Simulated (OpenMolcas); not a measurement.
# A workflow on H2S (hydrogen sulfide)

Wanted: the energy (UHF/3-21G), then a single-point energy (CASSCF(2,2)/3-21G), then the energy (CASPT2(2,2)/3-21G), then the energy (SC-NEVPT2(2,2)/3-21G), then the energy (MRCI(2,2)/3-21G) of H2S (hydrogen sulfide). 

The results are computed with OpenMolcas 26.06.

## Step 1: Starting point

H2S: 3 atoms, total charge 0, spin state singlet. SMILES: `S`. The S1–H3 distance was set to 3.353 Å, away from the relaxed value. At this shape a bond of the SMILES string is far longer than usual.

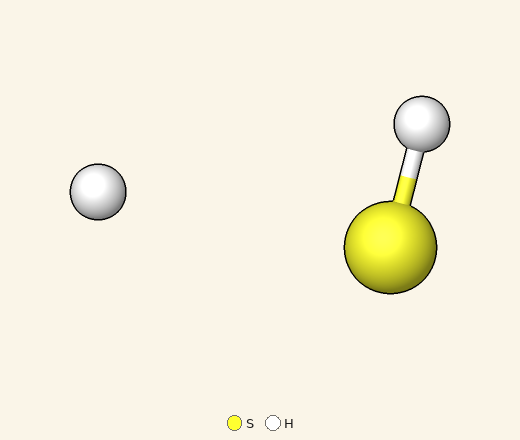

Viewed from a chosen angle; sulfur yellow, hydrogen white.

## Step 2: A single-point energy at UHF/3-21G (run 1)

step1.input

```
* H2S Hartree-Fock

&GATEWAY
 BASLIB=$CurrDir
 COORD
 3
 angstrom
 S        2.128878       0.374161       1.219217
 H        1.731278       1.652461       1.137717
 H       -0.593400      -0.717100      -0.406300
 BASIS=3-21G
 GROUP=NoSym

&SEWARD

&SCF
 UHF
 SCRAMBLE=0.25
 PRORBITALS=1 1
```

The basis set 3-21G is read from a file made from the Basis Set Exchange's data (not shown).

Command:

```
export MOLCAS_MEM=1860
pymolcas step1.input > step1.log
```

The program printed:

```text
--- Start Module: gateway ---
[...]
--- Stop Module: gateway /rc=_RC_ALL_IS_WELL_ ---
--- Start Module: seward ---
[...]
      Basis functions           17
--- Stop Module: seward /rc=_RC_ALL_IS_WELL_ ---
--- Start Module: scf ---
[...]
       Convergence after  28 Iterations
[...]
::    Total SCF energy                               -396.6151937749
[...]
      Total spin, S                                     0.6151091944
[...]
      Total electronic charge=   18.000000
      Total            charge=   -0.000000
[...]
      Dipole Moment (debye):
      Origin of the operator (angstrom)=    2.0364    0.3797    1.1686
                   X= -4.2362E-01               Y=  1.2642E+00               Z= -9.7437E-02           Total=  1.3368E+00
      Quadrupole Moment (debye*angstrom):
[...]
--- Stop Module: scf /rc=_RC_ALL_IS_WELL_ ---
[...]
```

It took 1.9 s on 1 thread of Arm Neoverse V2, shared host; peak memory 0.37 GiB.

## Step 3: The energy at CASSCF(2,2)/3-21G (run 2)

step2.inp

```
&GATEWAY
 BasLib = $CurrDir
 Coord
 3
 angstrom
 S        2.128878       0.374161       1.219217
 H        1.731278       1.652461       1.137717
 H       -0.593400      -0.717100      -0.406300
 Basis = 3-21G
 Group = NoSym

&SEWARD

&RASSCF
 FileOrb = $CurrDir/step1.UnaOrb
 Spin = 1
 Nactel = 2 0 0
 Inactive = 8
 Ras2 = 2
 OrbListing = Nothing
 OrbAppear = Compact
```

The basis set 3-21G is read from a file made from the Basis Set Exchange's data (not shown).

Command:

```
export MOLCAS_MEM=1860
pymolcas step2.inp > step2.log
```

The program printed:

```text
--- Start Module: gateway ---
[...]
--- Stop Module: gateway /rc=_RC_ALL_IS_WELL_ ---
--- Start Module: seward ---
[...]
      Basis functions           17
--- Stop Module: seward /rc=_RC_ALL_IS_WELL_ ---
--- Start Module: rasscf ---
[...]
      Number of active orbitals                  2
[...]
      Spin quantum number                      0.0
[...]
      Active orbitals                            2
[...]
      Number of CSFs                             3
[...]
      Number of root(s) required                 1
[...]
      Convergence after  7 iterations
[...]
      printout of CI-coefficients larger than  0.05 for root  1
      energy=    -396.615859
      conf/sym  11     Coeff  Weight
             1  20  -0.77268 0.59704
             3  02   0.63479 0.40296
      Natural orbitals and occupation numbers for root  1
      sym 1:   1.194071   0.805929
      ************************************************************************************************************************
      *                                                    Final results                                                     *
[...]
::    RASSCF root number  1 Total energy:   -396.61585908
[...]
      Total electronic charge=   18.000000
      Total            charge=   -0.000000
[...]
      Dipole Moment (debye):
      Origin of the operator (angstrom)=    2.0364    0.3797    1.1686
                   X= -4.2970E-01               Y=  1.2556E+00               Z= -1.0172E-01           Total=  1.3310E+00
      Quadrupole Moment (debye*angstrom):
[...]
--- Stop Module: rasscf /rc=_RC_ALL_IS_WELL_ ---
[...]
```

Run time: 1.5 s. Hardware: 1 thread of Arm Neoverse V2, shared host; peak memory 0.37 GiB.

## Step 4: The energy at CASPT2(2,2)/3-21G (run 3)

step3.input

```
&gateway
baslib=$CurrDir
coord
3
angstrom
S        2.128878       0.374161       1.219217
H        1.731278       1.652461       1.137717
H       -0.593400      -0.717100      -0.406300
basis=3-21G
group=NoSym
&seward
&rasscf
fileorb=$CurrDir/step2.RasOrb
spin=1
nactel=2 0 0
inactive=8
ras2=2
orblisting=Nothing
orbappear=Compact
&caspt2
imaginary=0.1
frozen=5
```

The basis set 3-21G is read from a file made from the Basis Set Exchange's data (not shown).

Command:

```
export MOLCAS_MEM=1860
pymolcas step3.input > step3.log
```

The program printed:

```text
--- Start Module: gateway ---
[...]
--- Stop Module: gateway /rc=_RC_ALL_IS_WELL_ ---
[...]
      Basis functions           17
[...]
--- Start Module: rasscf ---
[...]
      Number of active orbitals                  2
[...]
      Spin quantum number                      0.0
[...]
      Active orbitals                            2
[...]
      Number of CSFs                             3
[...]
      Number of root(s) required                 1
[...]
      Convergence after  4 iterations
[...]
      printout of CI-coefficients larger than  0.05 for root  1
      energy=    -396.615859
      conf/sym  11     Coeff  Weight
             1  20  -0.77268 0.59704
             3  02   0.63479 0.40296
      Natural orbitals and occupation numbers for root  1
      sym 1:   1.194073   0.805927
      ************************************************************************************************************************
      *                                                    Final results                                                     *
[...]
::    RASSCF root number  1 Total energy:   -396.61585908
[...]
      Total electronic charge=   18.000000
      Total            charge=   -0.000000
[...]
      Dipole Moment (debye):
      Origin of the operator (angstrom)=    2.0364    0.3797    1.1686
                   X= -4.2970E-01               Y=  1.2556E+00               Z= -1.0173E-01           Total=  1.3310E+00
      Quadrupole Moment (debye*angstrom):
[...]
--- Stop Module: rasscf /rc=_RC_ALL_IS_WELL_ ---
--- Start Module: caspt2 ---
[...]
      E2 (Variational):          -0.0423246924
      Total energy:            -396.6581837684
[...]
      Reference weight:           0.98125
[...]
::    CASPT2 Root  1     Total energy:   -396.65818377
[...]
--- Stop Module: caspt2 /rc=_RC_ALL_IS_WELL_ ---
[...]
```

Run time: 1.6 s. Hardware: 1 thread of Arm Neoverse V2, shared host; peak memory 0.36 GiB.

## Step 5: The energy at SC-NEVPT2(2,2)/3-21G (run 4)

step4.input

```
* H2S NEVPT2

&GATEWAY
  BASLIB
  $CurrDir
  COORD
  3
  angstrom
  S        2.128878       0.374161       1.219217
  H        1.731278       1.652461       1.137717
  H       -0.593400      -0.717100      -0.406300
  BASIS
  3-21G
  GROUP
  NoSym

&SEWARD

&RASSCF
  FILEORB
  $CurrDir/step2.RasOrb
  SPIN
  1
  NACTEL
  2 0 0
  INACTIVE
  8
  RAS2
  2
  ORBLISTING
  Nothing
  ORBAPPEAR
  Compact

&CASPT2
  SC-NEVPT2
  FROZEN
  5
```

The basis set 3-21G is read from a file made from the Basis Set Exchange's data (not shown).

Command:

```
export MOLCAS_MEM=1860
pymolcas step4.input > step4.log
```

The program printed:

```text
--- Start Module: gateway ---
[...]
--- Stop Module: gateway /rc=_RC_ALL_IS_WELL_ ---
[...]
      Basis functions           17
[...]
--- Start Module: rasscf ---
[...]
      Number of active orbitals                  2
[...]
      Spin quantum number                      0.0
[...]
      Active orbitals                            2
[...]
      Number of CSFs                             3
[...]
      Number of root(s) required                 1
[...]
      Convergence after  4 iterations
[...]
      printout of CI-coefficients larger than  0.05 for root  1
      energy=    -396.615859
      conf/sym  11     Coeff  Weight
             1  20  -0.77268 0.59704
             3  02   0.63479 0.40296
      Natural orbitals and occupation numbers for root  1
      sym 1:   1.194073   0.805927
      ************************************************************************************************************************
      *                                                    Final results                                                     *
[...]
::    RASSCF root number  1 Total energy:   -396.61585908
[...]
      Total electronic charge=   18.000000
      Total            charge=   -0.000000
[...]
      Dipole Moment (debye):
      Origin of the operator (angstrom)=    2.0364    0.3797    1.1686
                   X= -4.2970E-01               Y=  1.2556E+00               Z= -1.0173E-01           Total=  1.3310E+00
      Quadrupole Moment (debye*angstrom):
[...]
--- Stop Module: rasscf /rc=_RC_ALL_IS_WELL_ ---
--- Start Module: caspt2 ---
[...]
      E2 (Variational):          -0.0420339102
[...]
      E2 (Variational):          -0.0420244624
      Total energy:            -396.6578835384
[...]
      Reference weight:           0.98139
[...]
::    SC-NEVPT2 Root  1     Total energy:   -396.65788354
[...]
--- Stop Module: caspt2 /rc=_RC_ALL_IS_WELL_ ---
[...]
```

Run time: 1.6 s. Hardware: 1 thread of Arm Neoverse V2, shared host; peak memory 0.37 GiB.

## Step 6: A single-point energy at MRCI(2,2)/3-21G (run 5)

step5.input

```
* H2S MRCI

&gateway
  baslib
  $CurrDir
  coord
  3
  angstrom
  S        2.128878       0.374161       1.219217
  H        1.731278       1.652461       1.137717
  H       -0.593400      -0.717100      -0.406300
  basis
  3-21G
  group
  NoSym

&seward

&rasscf
  fileorb
  $CurrDir/step2.RasOrb
  spin
  1
  nactel
  2 0 0
  inactive
  8
  ras2
  2
  orblisting
  Nothing
  orbappear
  Compact

&motra
  lumorb
  frozen
  5

&guga
  electrons
  8
  spin
  1
  inactive
  3
  active
  2
  ciall
  1

&mrci
  sdci
```

The basis set 3-21G is read from a file made from the Basis Set Exchange's data (not shown).

Command:

```
export MOLCAS_MEM=1860
pymolcas step5.input > step5.log
```

The program printed:

```text
--- Start Module: gateway ---
[...]
--- Stop Module: gateway /rc=_RC_ALL_IS_WELL_ ---
[...]
      Basis functions           17
[...]
      Number of active orbitals                  2
[...]
      Spin quantum number                      0.0
[...]
      Active orbitals                            2
[...]
      Number of CSFs                             3
[...]
      Number of root(s) required                 1
[...]
      Convergence after  4 iterations
[...]
      printout of CI-coefficients larger than  0.05 for root  1
      energy=    -396.615859
      conf/sym  11     Coeff  Weight
             1  20  -0.77268 0.59704
             3  02   0.63479 0.40296
      Natural orbitals and occupation numbers for root  1
      sym 1:   1.194073   0.805927
      ************************************************************************************************************************
      *                                                    Final results                                                     *
[...]
::    RASSCF root number  1 Total energy:   -396.61585908
[...]
      Dipole Moment (debye):
      Origin of the operator (angstrom)=    2.0364    0.3797    1.1686
                   X= -4.2970E-01               Y=  1.2556E+00               Z= -1.0173E-01           Total=  1.3310E+00
      Quadrupole Moment (debye*angstrom):
[...]
--- Start Module: guga ---
[...]
--- Stop Module: guga /rc=_RC_ALL_IS_WELL_ ---
[...]
       (But an ACPF correction will be computed)
       USE THE DEFAULT ACPF G-VALUE GFAC=  0.25000000000000000
[...]
                      CI ENERGY:  -396.66817585
[...]
                ACPF CORRECTION:    -0.00122752
[...]
      Total electronic charge=   18.000000
      Total            charge=    0.000000
[...]
     ACPF CORRECTION:     -0.00122752
[...]
  CI State   1     Total energy:   -396.66817585     QDav:     -0.00164960     QACPF:     -0.00122752
[...]
```

Wall time 1.6 s (1 thread of Arm Neoverse V2, shared host); peak memory 0.37 GiB.

## Step 7: Outcome

| quantity | value |
| --- | --- |
| run 1, UHF/3-21G: total energy | -396.61519 Eh |
| run 1, UHF/3-21G: dipole moment | 1.34 D |
| run 1, UHF/3-21G: HOMO energy | -10.29 eV |
| run 1, UHF/3-21G: LUMO energy | 0.07 eV |
| run 1, UHF/3-21G: HOMO–LUMO gap | 10.36 eV |
| run 1, UHF/3-21G: ⟨S²⟩ | 0.993 |
| run 2, CASSCF(2,2)/3-21G: total energy | -396.61586 Eh |
| run 2, CASSCF(2,2)/3-21G: dipole moment (CASSCF density) | 1.33 D |
| run 3, CASPT2(2,2)/3-21G: total energy | -396.65818 Eh |
| run 3, CASPT2(2,2)/3-21G: dipole moment (CASSCF density) | 1.33 D |
| run 4, SC-NEVPT2(2,2)/3-21G: total energy | -396.65788 Eh |
| run 4, SC-NEVPT2(2,2)/3-21G: dipole moment (CASSCF density) | 1.33 D |
| run 5, MRCI(2,2)/3-21G: total energy | -396.66818 Eh |
| run 5, MRCI(2,2)/3-21G: dipole moment (CASSCF density) | 1.33 D |

⟨S²⟩ (run 1, UHF/3-21G) is 0.99 where a pure singlet has 0.00: the reference is spin-contaminated.
